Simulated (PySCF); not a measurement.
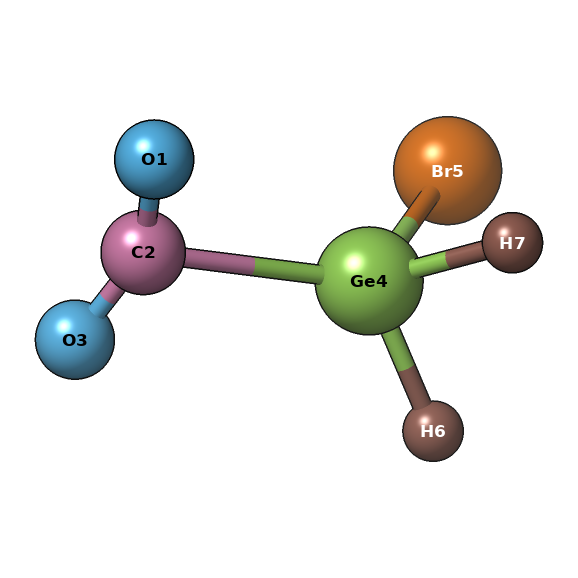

State: charge −1, singlet. Computed geometry: GFN2-xTB optimisation. No frequency run is at hand to confirm it as a minimum. Method: B3LYP/pcJ-1 (pcSseg-1 on Br) (pcSseg-1 on Ge) indirect spin-spin coupling, non-relativistic, gas phase (PySCF 2.14.0). Isotopes: 13C, 1H, 17O.

Give the spin–spin coupling constants of these pairs, with the number of bonds between them: C2/O3, O1/O3, C2/H6, C2/H7, H6/H7, O1/H7, O1/H6, O3/H7.

| pair | bonds apart | J (Hz) |
| --- | --- | --- |
| C2, O3 | 1 | 21.3 |
| O1, O3 | 2 | −3.4 |
| C2, H6 | 2 | 2.5 |
| C2, H7 | 2 | 2.6 |
| H6, H7 | 2 | −2.4 |
| O1, H7 | 3 | −1.4 |
| O1, H6 | 3 | −11.4 |
| O3, H7 | 3 | −11.2 |

The geometry is semi-empirical. Around Br, Ge such bond lengths and angles can be off by a tenth of an ångström or more and by several degrees, and values that hang on the shape move with them.

Cost: the PySCF run behind this (7 atoms in its input) needed 57 s of wall time on one thread of Arm Neoverse N1, with a peak memory of 0.81 GiB. The host was shared with other jobs.
